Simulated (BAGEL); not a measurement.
# B3LYP/6-31G(d) (density fitting with qzvpp-jkfit, spherical functions) run of BH2S2F (SMILES FB(S)S)

What is the energy change on altering one bond length of BH2S2F at B3LYP/6-31G* (density fitting with qzvpp-jkfit, spherical functions)? 

The calculation is run with BAGEL 1.2.2.

2 further runs of the same task are left out: 2 set aside as unsound or not needed.

### 1 The molecule

BH2S2F: 6 atoms, total charge 0, spin state singlet. As SMILES, `FB(S)S`. The shape is that of a PBE0-D4/def2-TZVP optimisation. This is one conformer, not always the lowest.

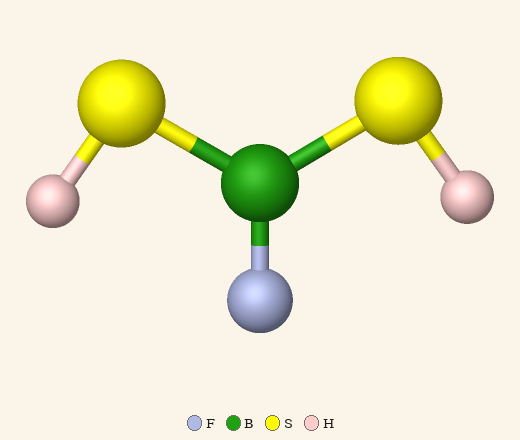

Viewed from a chosen angle; fluorine light blue, boron green, sulfur yellow, hydrogen pink.

### 2 A single-point energy at B3LYP/6-31G(d) (density fitting with qzvpp-jkfit, spherical functions)

The input, dft.json:

```json
{ "bagel" : [

{
  "title" : "molecule",
  "basis" : "6-31gs.json",
  "df_basis" : "qzvpp-jkfit",
  "angstrom" : true,
  "geometry" : [
    { "atom" : "F", "xyz" : [   -0.456900,   -0.765900,    1.012900 ] },
    { "atom" : "B", "xyz" : [   -0.001000,   -0.023800,    0.010100 ] },
    { "atom" : "S", "xyz" : [    1.755200,   -0.026800,   -0.408100 ] },
    { "atom" : "S", "xyz" : [   -1.127900,    1.003700,   -0.956200 ] },
    { "atom" : "H", "xyz" : [    2.093900,   -0.896800,    0.557800 ] },
    { "atom" : "H", "xyz" : [   -2.221100,    0.645500,   -0.262500 ] }
  ]
},
{ "title" : "ks", "xc_func" : "b3lyp" },
{ "title" : "print", "file" : "orbitals.molden", "orbitals" : true }

]}
```

The basis set 6-31G* is read from a file made from the Basis Set Exchange's data (not shown).

On the command line:

```bash
$ BAGEL_NUM_THREADS=1 BAGEL dft.json > dft.out
```

Standard output:

```text
* using 1 threads per process

  ===============================================================
  ===============================================================

  *** Geometry ***

  { "atom" : "F", "xyz" : [     -0.863416,     -1.447341,      1.914104 ] },
  { "atom" : "B", "xyz" : [     -0.001890,     -0.044975,      0.019086 ] },
  { "atom" : "S", "xyz" : [      3.316847,     -0.050645,     -0.771197 ] },
  { "atom" : "S", "xyz" : [     -2.131422,      1.896718,     -1.806956 ] },
  { "atom" : "H", "xyz" : [      3.956898,     -1.694706,      1.054089 ] },
  { "atom" : "H", "xyz" : [     -4.197271,      1.219818,     -0.496053 ] },

  Number of auxiliary basis functions:      444

  Since a DF basis is specified, we compute 2- and 3-index integrals:
    o Being stored without compression. Storage requirement is 0.016 GB

  Number of basis functions:       68
  Number of electrons      :       48

    * METHOD: MOLECULE                             0.13

  *** Kohn-Sham DFT ***

    * Removing 10258 points whose weight is below 1.00e-10
    * Grid points: 79178

  === Nuclear Repulsion ===
   187.0368817544

       - DIIS with orbital gradients will be used.

  === KS iteration (b3lyp / 6-31gs.json) ===
      0       -905.45633627          0.14622114           0.46
      1       -899.81025821          0.15309433           0.31
      2       -872.25701408          0.18796185           0.34
      3       -920.01716243          0.05768245           0.20
      4       -922.07740407          0.02314974           0.20
      5       -922.36570387          0.00573679           0.20
      6       -922.37533017          0.00280916           0.20
      7       -922.37757500          0.00129434           0.21
      8       -922.37804362          0.00016657           0.20
      9       -922.37805412          0.00004981           0.21
     10       -922.37805505          0.00000986           0.21
     11       -922.37805510          0.00000200           0.19
     12       -922.37805510          0.00000044           0.19
     13       -922.37805510          0.00000018           0.20
     14       -922.37805510          0.00000006           0.20
     15       -922.37805510          0.00000001           0.21
    * SCF iteration converged.

    * Permanent dipole moment:
           (    0.181758,     0.296135,    -0.400162) a.u.

    * METHOD: KS                                   4.02

    * METHOD: PRINT                                0.01

  ===============================================================
```

It took 5.1 s on 1 thread of Intel Xeon 6975P-C (Granite Rapids), shared host; peak memory 0.29 GiB.

### 3 The distorted shape at the same level

The input, job.json:

```json
{ "bagel" : [

{
  "title" : "molecule",
  "basis" : "6-31gs.json",
  "df_basis" : "qzvpp-jkfit",
  "angstrom" : true,
  "geometry" : [
    { "atom" : "F", "xyz" : [       0.106569,      -1.279667,       1.496066 ] },
    { "atom" : "B", "xyz" : [       0.562469,      -0.537567,       0.493266 ] },
    { "atom" : "S", "xyz" : [       2.318669,      -0.540567,       0.075066 ] },
    { "atom" : "S", "xyz" : [      -1.127900,       1.003700,      -0.956200 ] },
    { "atom" : "H", "xyz" : [       2.657369,      -1.410567,       1.040966 ] },
    { "atom" : "H", "xyz" : [      -2.221100,       0.645500,      -0.262500 ] }
  ]
},

{ "title" : "ks", "xc_func" : "b3lyp" },

{ "title" : "print", "file" : "orbitals.molden", "orbitals" : true }

]}
```

The basis set 6-31G* is read from a file made from the Basis Set Exchange's data (not shown).

On the command line:

```bash
$ BAGEL_NUM_THREADS=1 BAGEL job.json > job.out
```

Standard output:

```text
* using 1 threads per process

  ===============================================================
  ===============================================================

  *** Geometry ***

  { "atom" : "F", "xyz" : [      0.201386,     -2.418220,      2.827155 ] },
  { "atom" : "B", "xyz" : [      1.062912,     -1.015854,      0.932138 ] },
  { "atom" : "S", "xyz" : [      4.381649,     -1.021524,      0.141854 ] },
  { "atom" : "S", "xyz" : [     -2.131422,      1.896718,     -1.806956 ] },
  { "atom" : "H", "xyz" : [      5.021700,     -2.665585,      1.967141 ] },
  { "atom" : "H", "xyz" : [     -4.197271,      1.219818,     -0.496053 ] },

  Number of auxiliary basis functions:      444

  Since a DF basis is specified, we compute 2- and 3-index integrals:
    o Being stored without compression. Storage requirement is 0.016 GB

  Number of basis functions:       68
  Number of electrons      :       48

    * METHOD: MOLECULE                             0.20

  *** Kohn-Sham DFT ***

    * Removing 9235 points whose weight is below 1.00e-10
    * Grid points: 80201

  === Nuclear Repulsion ===
   162.2603763611

       - DIIS with orbital gradients will be used.

  === KS iteration (b3lyp / 6-31gs.json) ===
      0       -905.85134431          0.12822639           0.35
      1       -891.75794317          0.16969777           0.35
      2       -887.53937990          0.16414331           0.45
      3       -920.82974235          0.05003561           0.31
      4       -921.69195622          0.03515603           0.33
      5       -922.11824855          0.01590363           0.26
      6       -922.26997257          0.00584466           0.27
      7       -922.27642958          0.00464464           0.26
      8       -922.28548383          0.00049245           0.26
      9       -922.28560152          0.00023123           0.30
     10       -922.28563168          0.00007865           0.26
     11       -922.28563393          0.00006934           0.29
     12       -922.28563660          0.00001211           0.27
     13       -922.28563667          0.00000222           0.28
     14       -922.28563667          0.00000136           0.29
     15       -922.28563667          0.00000029           0.26
     16       -922.28563667          0.00000007           0.28
     17       -922.28563667          0.00000005           0.24
     18       -922.28563667          0.00000002           0.24
     19       -922.28563667          0.00000001           0.25
    * SCF iteration converged.

    * Permanent dipole moment:
           (   -0.651960,     0.862986,    -0.882325) a.u.

    * METHOD: KS                                   6.22

    * METHOD: PRINT                                0.01

  ===============================================================
```

Wall time 7.5 s (1 thread of Intel Xeon 6975P-C (Granite Rapids), shared host); peak memory 0.3 GiB.

### 4 Summary of results

Level: B3LYP/6-31G* (density fitting with qzvpp-jkfit, spherical functions).

```
                                                         quantity          value
                                        first shape: total energy  -922.37806 Eh
                                       first shape: dipole moment         1.35 D
                                         first shape: HOMO energy       -7.29 eV
                                         first shape: LUMO energy       -0.20 eV
                                       first shape: HOMO–LUMO gap        7.10 eV
                                    distorted shape: total energy  -922.28564 Eh
                                   distorted shape: dipole moment         3.55 D
                                     distorted shape: HOMO energy       -6.43 eV
                                     distorted shape: LUMO energy       -2.59 eV
                                   distorted shape: HOMO–LUMO gap        3.84 eV
energy change with the B2–S4 bond stretched from 1.805 to 2.708 Å       2.515 eV
```

In words: With the B2–S4 bond stretched from 1.805 to 2.708 Å the energy rises by 2.51 eV (243 kJ/mol). The first shape isn't relaxed at this level, so the change isn't measured from a minimum.
